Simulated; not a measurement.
# States layer by layer in Fe(110)

The density of states of Fe(110), projected onto the atoms of each layer (PBE, 16 × 16 k-points in the plane). Symbols along the top name the layers, the dashed line is the Fermi level. The brightest or darkest 1 % of values share one colour.

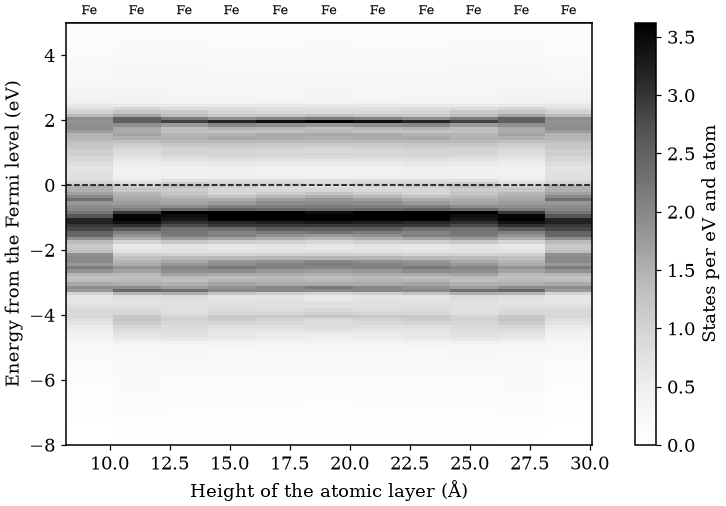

Within 1 eV of the Fermi level the lowest layer holds 1.41 states per eV and atom, the topmost 1.41 and the middle one 1.33. Of the filled states down to −8 eV, those at the surface spread less (root-mean-square width 1.38 eV) than those in the middle (1.50 eV), as atoms with fewer neighbours have narrower bands.

Values given without a source come from calculations.

Run time: 9.8 min on 4 threads of Arm Neoverse V1, shared host (SCF, bands and DOS, PBE, spin-polarised, Fe, 11 atoms, k-mesh 16×16×1, cutoff 420 eV).
